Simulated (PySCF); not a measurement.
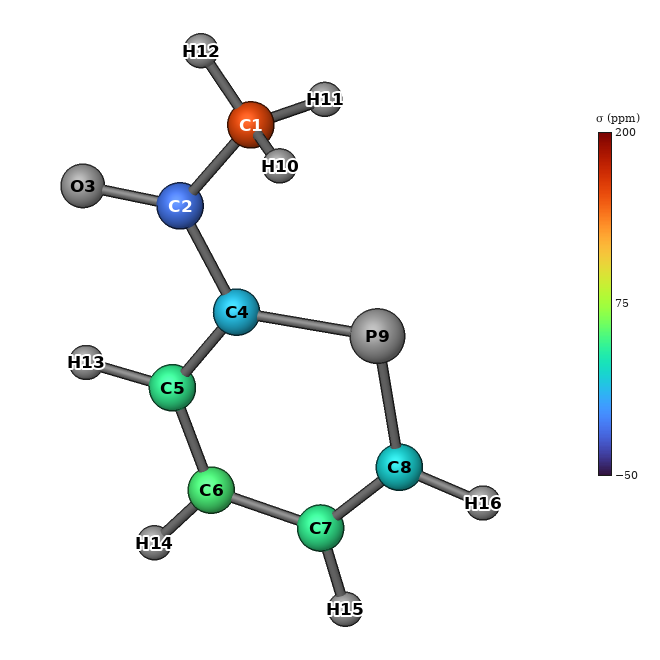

Atoms are coloured by their isotropic NMR shieldings (C only, the others grey). The computed structure is the end point of a GFN2-xTB optimisation. No frequency run is at hand to confirm it as a minimum. Properties computed with GIAO PBE0/pcSseg-1 NMR shielding, non-relativistic, gas phase (PySCF 2.14.0).

> Which C atom is the most shielded (lowest chemical shift)?

C1 (156.2 ppm).

> Which C atom is the least shielded (highest chemical shift)?

C2 (−13.5 ppm).

> How wide is the range of C shifts?

169.7 ppm.

Give the isotropic NMR shieldings of the C atoms atom by atom.

```
atom  σ (ppm)
  C1    156.2
  C2    −13.5
  C4     14.5
  C5     45.4
  C6     51.9
  C7     45.4
  C8     23.2
```

The geometry is semi-empirical. Around P such bond lengths and angles can be off by a tenth of an ångström or more and by several degrees, and values that hang on the shape move with them.

Cost: the PBE0/pcSseg-1 NMR shielding run behind this (16 atoms in its input) took 27 s (wall time) on one thread of AMD EPYC 7R13, with a peak memory of 0.85 GiB. The host was shared, so the time is rough.
